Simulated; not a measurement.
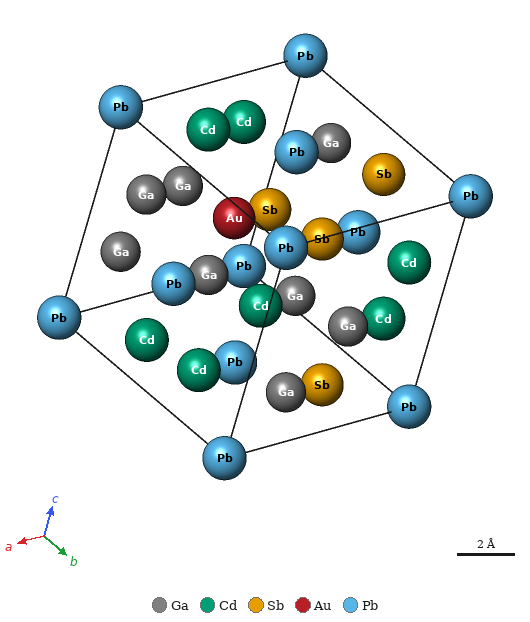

Fig. 1: The starting structure (spheres-only view of the cell of the calculation, seen at an oblique angle). An atom can appear more than once, as a periodic image.

Geometry relaxation, with input and output: Cd4Ga5Sb3Pb3Au (part 1 of 2)

- system: Cd4Ga5Sb3Pb3Au (P1, 16 atoms in the cell)
- method: DFT r2SCAN, scalar-relativistic, plane waves, PAW

The structure was built on a prototype by a generator; it need not be a known phase. The run did not end well. It belongs to a series of runs on one base structure; here: elements placed on the fcc lattice with unlike neighbours.

**Log**
```
Engine: dft, x86_64-unknown-linux-gnu
Pseudopotentials: kind: paw
Pseudopotential: Ga, paw, valence charge 13, recommended cutoff 500 eV (meta_gga), Ga.paw
Pseudopotential: Cd, paw, valence charge 20, recommended cutoff 500 eV (meta_gga), Cd.paw
Pseudopotential: Sb, paw, valence charge 15, recommended cutoff 500 eV (meta_gga), Sb.paw
Pseudopotential: Au, paw, valence charge 19, recommended cutoff 500 eV (meta_gga), Au.paw
Pseudopotential: Pb, paw, valence charge 14, recommended cutoff 500 eV (meta_gga), Pb.paw
Functional definition: r2SCAN
  parameter k0 = 0.174
  parameter k1 = 0.065
  parameter a1 = 4.9479
  exchange = r2scan_x(k0 = k0, k1 = k1, a1 = a1)
  correlation = r2scan_c
Crystal: 16 atoms, lattice volume = 390.200 Å³
Basis set: ecut = 500 eV, 9909 PW (Γ), exchange–correlation on 240×240×240 points (64 copies of the dense FFT grid, shifted against one another)
Bands: 151, of which v1, the nominal top of the filled ones, is band 126 counted from 1 (125 counted from 0)
Symmetry: 1 space group operations
k-points: 4 of 8 (time reversal used)
Non-local potential: Ga, projectors of the file, l = 0: 2, l = 1: 2, l = 2: 3, l = 3: 1
Non-local potential: Cd, projectors of the file, l = 0: 3, l = 1: 2, l = 2: 2, l = 3: 1
Non-local potential: Sb, projectors of the file, l = 0: 2, l = 1: 2, l = 2: 2, l = 3: 2
Non-local potential: Au, projectors of the file, l = 0: 3, l = 1: 2, l = 2: 2, l = 3: 1
Non-local potential: Pb, projectors of the file, l = 0: 2, l = 1: 2, l = 2: 2, l = 3: 2
PAW form: soft (Blöchl's): semilocal exchange-correlation on the pseudo side does not see the compensation charge
PAW frozen core: Ga, regenerated for the run's functional (the file was generated under x = pbe(κ = 0.804, μ = 0.2195149727645171), c = pbe(β = 0.06672455060314922))
PAW frozen core: Cd, regenerated for the run's functional (the file was generated under x = pbe(κ = 0.804, μ = 0.2195149727645171), c = pbe(β = 0.06672455060314922))
PAW frozen core: Sb, regenerated for the run's functional (the file was generated under x = pbe(κ = 0.804, μ = 0.2195149727645171), c = pbe(β = 0.06672455060314922))
PAW frozen core: Au, regenerated for the run's functional (the file was generated under x = pbe(κ = 0.804, μ = 0.2195149727645171), c = pbe(β = 0.06672455060314922))
PAW frozen core: Pb, regenerated for the run's functional (the file was generated under x = pbe(κ = 0.804, μ = 0.2195149727645171), c = pbe(β = 0.06672455060314922))
PAW one-centre angular grid: Ga, 590 points (default); XC on 160 Gauss nodes
PAW one-centre angular grid: Cd, 590 points (default); XC on 160 Gauss nodes
PAW one-centre angular grid: Sb, 590 points (default); XC on 160 Gauss nodes
PAW one-centre angular grid: Au, 590 points (default); XC on 160 Gauss nodes
PAW one-centre angular grid: Pb, 590 points (default); XC on 160 Gauss nodes
Initial density: superposition of atomic densities (neutral atoms: chi_scale 0, normalization atom), corrected by the library's trained network
Initial wavefunctions: pseudopotential atomic-orbital guess
Functional: x = r2scan, c = r2scan; τ floored in thin density (d = 2e-4 eV/Å³)
SCF iter   1: F=-120444.044582 eV  HF=-120444.164093 eV  |F-HF|=1.20e-1  |Δ(HF+E_count)|=         —  Δρ=8.44e-3  dr2=2.54e-1  dr2_τ=3.37e-2  ethr=1.77e-3  ⟨swp⟩=6.0  Hψ=2138  notcnv=0  defer=6
preconditioner: auto → Kerker (q_TF=auto, 2.535 Å⁻¹)  [metal: Δε(μ)=0.071 eV  Ē_g=14.094 eV  σ=0.100 eV  W_gap=0.38  n_scr=86 (ndim 8)  ℏωp=25.3 eV  f_vac=0.000  D(μ)=9.51/eV (n_scr^D=54)]
SCF iter   2: F=-120444.172403 eV  HF=-120444.195930 eV  |F-HF|=2.35e-2  |Δ(HF+E_count)|=   3.18e-2  Δρ=3.80e-3  dr2=6.76e-2  dr2_τ=3.60e-3  ethr=1.01e-4  ⟨swp⟩=2.0  Hψ=1057  notcnv=0  defer=59
SCF iter   3: F=-120444.186660 eV  HF=-120444.197994 eV  |F-HF|=1.13e-2  |Δ(HF+E_count)|=   2.06e-3  Δρ=2.03e-3  dr2=2.68e-2  dr2_τ=4.04e-4  ethr=2.69e-5  ⟨swp⟩=2.0  Hψ=832  notcnv=0  defer=59
SCF iter   4: F=-120444.196063 eV  HF=-120444.198490 eV  |F-HF|=2.43e-3  |Δ(HF+E_count)|=   4.96e-4  Δρ=6.96e-4  dr2=6.24e-3  dr2_τ=1.40e-4  ethr=1.07e-5  ⟨swp⟩=2.0  Hψ=864  notcnv=0  defer=59
SCF iter   5: F=-120444.198566 eV  HF=-120444.198970 eV  |F-HF|=4.04e-4  |Δ(HF+E_count)|=   4.80e-4  Δρ=2.91e-4  dr2=9.58e-4  dr2_τ=2.58e-5  ethr=2.49e-6  ⟨swp⟩=2.0  Hψ=797  notcnv=0  defer=59
SCF iter   6: F=-120444.199080 eV  HF=-120444.199085 eV  |F-HF|=4.93e-6  |Δ(HF+E_count)|=   1.15e-4  Δρ=1.01e-4  dr2=6.57e-5  dr2_τ=3.98e-6  ethr=3.82e-7  ⟨swp⟩=2.0  Hψ=801  notcnv=0  defer=59
SCF iter   7: F=-120444.199427 eV  HF=-120444.199433 eV  |F-HF|=5.50e-6  |Δ(HF+E_count)|=   3.48e-4  Δρ=4.45e-5  dr2=9.63e-6  dr2_τ=1.06e-7  ethr=2.62e-8  ⟨swp⟩=2.0  Hψ=1032  notcnv=0  defer=59
SCF iter   8: F=-120444.199432 eV  HF=-120444.199435 eV  |F-HF|=3.41e-6  |Δ(HF+E_count)|=   2.57e-6  Δρ=2.55e-5  dr2=3.42e-6  dr2_τ=4.31e-8  ethr=3.84e-9  ⟨swp⟩=2.0  Hψ=849  notcnv=0  defer=59
SCF iter   9: F=-120444.199435 eV  HF=-120444.199435 eV  |F-HF|=9.15e-8  |Δ(HF+E_count)|=   1.03e-7  Δρ=8.97e-6  dr2=4.48e-7  dr2_τ=8.36e-9  ethr=1.36e-9  ⟨swp⟩=2.0  Hψ=849  notcnv=0  defer=59
SCF iter  10: F=-120444.199436 eV  HF=-120444.199436 eV  |F-HF|=1.22e-8  |Δ(HF+E_count)|=   2.56e-7  Δρ=2.77e-6  dr2=5.45e-8  dr2_τ=6.15e-10  ethr=3.98e-11  ⟨swp⟩=11.8  Hψ=3150  notcnv=0
SCF 1 converged in 10 iterations: F = -120444.199436 eV  dr2 = 5.45e-8
  greatest PAW one-centre occupation: 1.003 electrons in one spin orbital (limit 2), on the Au atom at site 12 (counted from 0), in its partial waves of l = 0
relax step   1: F+E_penalty+E_count = -120444.19943562 eV  Δ(F+E_penalty+E_count) = +0.000e0 eV  max|allowed force component| = 6.384e-1 eV/Å  Δτ_max = 0.0000 Å  P = -0.622 GPa  Ω = 390.200 Å³  (10 SCF iters, dr2 threshold 1.00e-7 eV, accepted)
Crystal: 16 atoms, lattice volume = 383.301 Å³
Basis set: ecut = 500 eV, 9783 PW (Γ), exchange–correlation on 240×240×240 points (64 copies of the dense FFT grid, shifted against one another)
Initial density: handed on by an earlier stage of this run
Initial wavefunctions: those handed on with the density
iter 1 solved again at ethr=1.09e-4 eV; its pass at ethr=3.10e-3 eV (dr2=2.74e-1 eV) is discarded
SCF iter   1: F=-120444.325562 eV  HF=-120442.354816 eV  |F-HF|=1.97e0  |Δ(HF+E_count)|=         —  Δρ=5.85e-3  dr2=2.75e-1  dr2_τ=3.57e0  ethr=1.09e-4  ⟨swp⟩=3.0  Hψ=3131  notcnv=0
preconditioner: auto → Kerker (q_TF=auto, 2.542 Å⁻¹)  [metal: Δε(μ)=0.157 eV  Ē_g=14.085 eV  σ=0.100 eV  W_gap=0.50  n_scr=86 (ndim 8)  ℏωp=25.5 eV  f_vac=0.000  D(μ)=8.33/eV (n_scr^D=54)]
SCF iter   2: F=-120444.595658 eV  HF=-120444.647777 eV  |F-HF|=5.21e-2  |Δ(HF+E_count)|=    2.29e0  Δρ=4.14e-3  dr2=1.02e-1  dr2_τ=1.83e-3  ethr=1.09e-4  ⟨swp⟩=2.5  Hψ=1226  notcnv=0
preconditioner: auto → Resta (q_TF=auto, 2.542 Å⁻¹)  ε∞=4.3  [insulator: Δε(μ)=0.166 eV  Ē_g=14.062 eV  σ=0.100 eV  W_gap=0.54  n_scr=86 (ndim 8)  ℏωp=25.5 eV  f_vac=0.000  D(μ)=8.33/eV (n_scr^D=54)  ε∞_Penn≈4.3]
SCF iter   3: F=-120444.643936 eV  HF=-120444.641599 eV  |F-HF|=2.34e-3  |Δ(HF+E_count)|=   6.18e-3  Δρ=1.96e-3  dr2=1.20e-2  dr2_τ=9.01e-4  ethr=4.05e-5  ⟨swp⟩=2.0  Hψ=953  notcnv=0
SCF iter   4: F=-120444.646265 eV  HF=-120444.646071 eV  |F-HF|=1.94e-4  |Δ(HF+E_count)|=   4.47e-3  Δρ=6.96e-4  dr2=1.93e-3  dr2_τ=1.18e-4  ethr=4.78e-6  ⟨swp⟩=2.0  Hψ=962  notcnv=0
SCF iter   5: F=-120444.646832 eV  HF=-120444.647014 eV  |F-HF|=1.82e-4  |Δ(HF+E_count)|=   9.43e-4  Δρ=2.84e-4  dr2=3.67e-4  dr2_τ=3.71e-5  ethr=7.69e-7  ⟨swp⟩=2.0  Hψ=1073  notcnv=0
SCF iter   6: F=-120444.647439 eV  HF=-120444.647430 eV  |F-HF|=8.44e-6  |Δ(HF+E_count)|=   4.16e-4  Δρ=9.99e-5  dr2=4.06e-5  dr2_τ=1.62e-6  ethr=1.46e-7  ⟨swp⟩=2.0  Hψ=1108  notcnv=0
SCF iter   7: F=-120444.647463 eV  HF=-120444.647460 eV  |F-HF|=2.33e-6  |Δ(HF+E_count)|=   3.02e-5  Δρ=3.72e-5  dr2=5.78e-6  dr2_τ=2.34e-7  ethr=1.62e-8  ⟨swp⟩=2.0  Hψ=911  notcnv=0
SCF iter   8: F=-120444.647465 eV  HF=-120444.647466 eV  |F-HF|=7.82e-7  |Δ(HF+E_count)|=   5.62e-6  Δρ=1.61e-5  dr2=1.33e-6  dr2_τ=1.36e-7  ethr=6.37e-10  ⟨swp⟩=8.0  Hψ=3158  notcnv=0
SCF 2 converged in 8 iterations: F = -120444.647465 eV  dr2 = 1.33e-6
[... from here on the iterations of each SCF are left out, up to the last one ...]
relax step   2: F+E_penalty+E_count = -120444.64746530 eV  Δ(F+E_penalty+E_count) = -4.480e-1 eV  max|allowed force component| = 3.921e-1 eV/Å  Δτ_max = 0.1892 Å  P = -0.122 GPa  Ω = 383.301 Å³  energy of the carried Pulay correction = +1.885e-3 eV  (8 SCF iters, dr2 threshold 1.60e-6 eV, accepted)
Crystal: 16 atoms, lattice volume = 378.584 Å³
Basis set: ecut = 500 eV, 9619 PW (Γ), exchange–correlation on 240×240×240 points (64 copies of the dense FFT grid, shifted against one another)
preconditioner: auto → Resta (q_TF=auto, 2.548 Å⁻¹)  ε∞=4.3  [insulator: Δε(μ)=0.122 eV  Ē_g=14.201 eV  σ=0.100 eV  W_gap=0.56  n_scr=96 (ndim 8)  ℏωp=25.7 eV  f_vac=0.000  D(μ)=10.19/eV (n_scr^D=74)  ε∞_Penn≈4.3]
SCF 3 converged in 8 iterations: F = -120444.992235 eV  dr2 = 1.46e-6
relax step   3: F+E_penalty+E_count = -120444.99223454 eV  Δ(F+E_penalty+E_count) = -3.448e-1 eV  max|allowed force component| = 4.496e-1 eV/Å  Δτ_max = 0.1953 Å  P = +0.902 GPa  Ω = 378.584 Å³  energy of the carried Pulay correction = +3.194e-3 eV  (8 SCF iters, dr2 threshold 1.60e-6 eV, accepted)
Crystal: 16 atoms, lattice volume = 383.478 Å³
Basis set: ecut = 500 eV, 9755 PW (Γ), exchange–correlation on 240×240×240 points (64 copies of the dense FFT grid, shifted against one another)
preconditioner: auto → Kerker (q_TF=auto, 2.542 Å⁻¹)  [metal: Δε(μ)=0.037 eV  Ē_g=14.212 eV  σ=0.100 eV  W_gap=0.20  n_scr=106 (ndim 8)  ℏωp=25.5 eV  f_vac=0.000  D(μ)=7.88/eV (n_scr^D=48)]
SCF 4 converged in 9 iterations: F = -120445.261822 eV  dr2 = 6.03e-7
relax step   4: F+E_penalty+E_count = -120445.26182202 eV  Δ(F+E_penalty+E_count) = -2.696e-1 eV  max|allowed force component| = 4.359e-1 eV/Å  Δτ_max = 0.1950 Å  P = +0.667 GPa  Ω = 383.478 Å³  energy of the carried Pulay correction = +1.837e-3 eV  (9 SCF iters, dr2 threshold 1.60e-6 eV, accepted)
Crystal: 16 atoms, lattice volume = 391.762 Å³
Basis set: ecut = 500 eV, 9957 PW (Γ), exchange–correlation on 240×240×240 points (64 copies of the dense FFT grid, shifted against one another)
preconditioner: auto → Resta (q_TF=auto, 2.533 Å⁻¹)  ε∞=4.2  [insulator: Δε(μ)=0.264 eV  Ē_g=14.208 eV  σ=0.100 eV  W_gap=0.52  n_scr=112 (ndim 8)  ℏωp=25.2 eV  f_vac=0.000  D(μ)=7.30/eV (n_scr^D=42)  ε∞_Penn≈4.2]
preconditioner: auto → Kerker (q_TF=auto, 2.533 Å⁻¹)  [metal: Δε(μ)=0.071 eV  Ē_g=14.172 eV  σ=0.100 eV  W_gap=0.38  n_scr=112 (ndim 8)  ℏωp=25.2 eV  f_vac=0.000  D(μ)=6.49/eV (n_scr^D=38)]
SCF 5 converged in 10 iterations: F = -120445.532175 eV  dr2 = 6.10e-7
relax step   5: F+E_penalty+E_count = -120445.53217469 eV  Δ(F+E_penalty+E_count) = -2.704e-1 eV  max|allowed force component| = 3.017e-1 eV/Å  Δτ_max = 0.1968 Å  P = -0.100 GPa  Ω = 391.762 Å³  energy of the carried Pulay correction = -4.223e-4 eV  (10 SCF iters, dr2 threshold 1.60e-6 eV, accepted)
Crystal: 16 atoms, lattice volume = 395.298 Å³
Basis set: ecut = 500 eV, 10073 PW (Γ), exchange–correlation on 240×240×240 points (64 copies of the dense FFT grid, shifted against one another)
preconditioner: auto → Kerker (q_TF=auto, 2.529 Å⁻¹)  [metal: Δε(μ)=0.072 eV  Ē_g=14.203 eV  σ=0.100 eV  W_gap=0.39  n_scr=114 (ndim 8)  ℏωp=25.1 eV  f_vac=0.001  D(μ)=5.62/eV (n_scr^D=22)]
SCF 6 converged in 10 iterations: F = -120445.725824 eV  dr2 = 3.22e-7
relax step   6: F+E_penalty+E_count = -120445.72582386 eV  Δ(F+E_penalty+E_count) = -1.936e-1 eV  max|allowed force component| = 2.946e-1 eV/Å  Δτ_max = 0.1464 Å  P = -0.424 GPa  Ω = 395.298 Å³  energy of the carried Pulay correction = -1.372e-3 eV  (10 SCF iters, dr2 threshold 1.60e-6 eV, accepted)
Crystal: 16 atoms, lattice volume = 394.580 Å³
Basis set: ecut = 500 eV, 10025 PW (Γ), exchange–correlation on 240×240×240 points (64 copies of the dense FFT grid, shifted against one another)
preconditioner: auto → Resta (q_TF=auto, 2.530 Å⁻¹)  ε∞=4.1  [insulator: Δε(μ)=0.284 eV  Ē_g=14.261 eV  σ=0.100 eV  W_gap=0.96  n_scr=112 (ndim 8)  ℏωp=25.1 eV  f_vac=0.003  D(μ)=0.75/eV (n_scr^D=0)  ε∞_Penn≈4.1]
SCF 7 converged in 9 iterations: F = -120445.883647 eV  dr2 = 3.21e-7
relax step   7: F+E_penalty+E_count = -120445.88364681 eV  Δ(F+E_penalty+E_count) = -1.578e-1 eV  max|allowed force component| = 2.249e-1 eV/Å  Δτ_max = 0.1943 Å  P = +0.374 GPa  Ω = 394.580 Å³  energy of the carried Pulay correction = -1.180e-3 eV  (9 SCF iters, dr2 threshold 1.60e-6 eV, accepted)
Crystal: 16 atoms, lattice volume = 399.705 Å³
Basis set: ecut = 500 eV, 10157 PW (Γ), exchange–correlation on 240×240×240 points (64 copies of the dense FFT grid, shifted against one another)
preconditioner: auto → Resta (q_TF=auto, 2.525 Å⁻¹)  ε∞=4.1  [insulator: Δε(μ)=0.429 eV  Ē_g=14.212 eV  σ=0.100 eV  W_gap=1.00  n_scr=112 (ndim 8)  ℏωp=25.0 eV  f_vac=0.006  D(μ)=0.07/eV (n_scr^D=0)  ε∞_Penn≈4.1]
SCF 8 converged in 8 iterations: F = -120445.976595 eV  dr2 = 6.63e-7
relax step   8: F+E_penalty+E_count = -120445.97659460 eV  Δ(F+E_penalty+E_count) = -9.295e-2 eV  max|allowed force component| = 2.067e-1 eV/Å  Δτ_max = 0.1497 Å  P = -0.147 GPa  Ω = 399.705 Å³  energy of the carried Pulay correction = -2.543e-3 eV  (8 SCF iters, dr2 threshold 1.60e-6 eV, accepted)
Crystal: 16 atoms, lattice volume = 399.730 Å³
Basis set: ecut = 500 eV, 10155 PW (Γ), exchange–correlation on 240×240×240 points (64 copies of the dense FFT grid, shifted against one another)
preconditioner: auto → Resta (q_TF=auto, 2.525 Å⁻¹)  ε∞=4.1  [insulator: Δε(μ)=0.474 eV  Ē_g=14.231 eV  σ=0.100 eV  W_gap=1.00  n_scr=112 (ndim 8)  ℏωp=25.0 eV  f_vac=0.008  D(μ)=0.02/eV (n_scr^D=0)  ε∞_Penn≈4.1]
SCF 9 converged in 8 iterations: F = -120446.045186 eV  dr2 = 3.40e-7
relax step   9: F+E_penalty+E_count = -120446.04518593 eV  Δ(F+E_penalty+E_count) = -6.859e-2 eV  max|allowed force component| = 1.395e-1 eV/Å  Δτ_max = 0.1484 Å  P = +0.056 GPa  Ω = 399.730 Å³  energy of the carried Pulay correction = -2.550e-3 eV  (8 SCF iters, dr2 threshold 1.60e-6 eV, accepted)
Crystal: 16 atoms, lattice volume = 398.765 Å³
Basis set: ecut = 500 eV, 10123 PW (Γ), exchange–correlation on 240×240×240 points (64 copies of the dense FFT grid, shifted against one another)
preconditioner: auto → Resta (q_TF=auto, 2.526 Å⁻¹)  ε∞=4.1  [insulator: Δε(μ)=0.499 eV  Ē_g=14.282 eV  σ=0.100 eV  W_gap=1.00  n_scr=110 (ndim 8)  ℏωp=25.0 eV  f_vac=0.008  D(μ)=0.01/eV (n_scr^D=0)  ε∞_Penn≈4.1]
SCF 10 converged in 8 iterations: F = -120446.091079 eV  dr2 = 1.16e-6
relax step  10: F+E_penalty+E_count = -120446.09107940 eV  Δ(F+E_penalty+E_count) = -4.589e-2 eV  max|allowed force component| = 1.050e-1 eV/Å  Δτ_max = 0.2000 Å  P = +0.195 GPa  Ω = 398.765 Å³  energy of the carried Pulay correction = -2.295e-3 eV  (8 SCF iters, dr2 threshold 1.22e-6 eV, accepted)
Crystal: 16 atoms, lattice volume = 400.849 Å³
Basis set: ecut = 500 eV, 10185 PW (Γ), exchange–correlation on 240×240×240 points (64 copies of the dense FFT grid, shifted against one another)
preconditioner: auto → Resta (q_TF=auto, 2.524 Å⁻¹)  ε∞=4.1  [insulator: Δε(μ)=0.420 eV  Ē_g=14.239 eV  σ=0.100 eV  W_gap=1.00  n_scr=112 (ndim 8)  ℏωp=25.0 eV  f_vac=0.009  D(μ)=0.07/eV (n_scr^D=0)  ε∞_Penn≈4.1]
SCF 11 converged in 8 iterations: F = -120446.115411 eV  dr2 = 2.97e-7
relax step  11: F+E_penalty+E_count = -120446.11541060 eV  Δ(F+E_penalty+E_count) = -2.433e-2 eV  max|allowed force component| = 7.189e-2 eV/Å  Δτ_max = 0.1039 Å  P = -0.008 GPa  Ω = 400.849 Å³  energy of the carried Pulay correction = -2.845e-3 eV  (8 SCF iters, dr2 threshold 7.90e-7 eV, accepted)
Crystal: 16 atoms, lattice volume = 401.672 Å³
Basis set: ecut = 500 eV, 10215 PW (Γ), exchange–correlation on 240×240×240 points (64 copies of the dense FFT grid, shifted against one another)
preconditioner: auto → Resta (q_TF=auto, 2.523 Å⁻¹)  ε∞=4.1  [insulator: Δε(μ)=0.372 eV  Ē_g=14.246 eV  σ=0.100 eV  W_gap=0.99  n_scr=112 (ndim 8)  ℏωp=24.9 eV  f_vac=0.010  D(μ)=0.23/eV (n_scr^D=0)  ε∞_Penn≈4.1]
SCF 12 converged in 9 iterations: F = -120446.148041 eV  dr2 = 1.26e-7
relax step  12: F+E_penalty+E_count = -120446.14804096 eV  Δ(F+E_penalty+E_count) = -3.263e-2 eV  max|allowed force component| = 1.156e-1 eV/Å  Δτ_max = 0.1351 Å  P = -0.147 GPa  Ω = 401.672 Å³  energy of the carried Pulay correction = -3.062e-3 eV  (9 SCF iters, dr2 threshold 3.23e-7 eV, accepted)
Crystal: 16 atoms, lattice volume = 401.421 Å³
Basis set: ecut = 500 eV, 10199 PW (Γ), exchange–correlation on 240×240×240 points (64 copies of the dense FFT grid, shifted against one another)
preconditioner: auto → Resta (q_TF=auto, 2.523 Å⁻¹)  ε∞=4.1  [insulator: Δε(μ)=0.274 eV  Ē_g=14.269 eV  σ=0.100 eV  W_gap=0.95  n_scr=112 (ndim 8)  ℏωp=24.9 eV  f_vac=0.010  D(μ)=1.01/eV (n_scr^D=0)  ε∞_Penn≈4.1]
SCF 13 converged in 8 iterations: F = -120446.187589 eV  dr2 = 5.78e-7
relax step  13: F+E_penalty+E_count = -120446.18758936 eV  Δ(F+E_penalty+E_count) = -3.955e-2 eV  max|allowed force component| = 2.264e-1 eV/Å  Δτ_max = 0.1946 Å  P = -0.056 GPa  Ω = 401.421 Å³  energy of the carried Pulay correction = -2.996e-3 eV  (8 SCF iters, dr2 threshold 8.35e-7 eV, accepted)
Crystal: 16 atoms, lattice volume = 402.088 Å³
Basis set: ecut = 500 eV, 10221 PW (Γ), exchange–correlation on 240×240×240 points (64 copies of the dense FFT grid, shifted against one another)
iter 1 solved again at ethr=1.72e-4 eV; its pass at ethr=3.10e-3 eV (dr2=4.32e-1 eV) is discarded
```

The r2SCAN cell relaxation behind this (16 atoms in its input) was stopped at its time limit after 21 min of wall time on 4 threads of AMD EPYC (Zen 3), with a peak memory of 2.4 GiB. Launch command: `dft run input.yaml --threads 4 --pin off --max-ram 9216MiB --backend cpu --events-out ev --progress --plain --runs-dir out`. The host was shared with other jobs. The program was a development build.
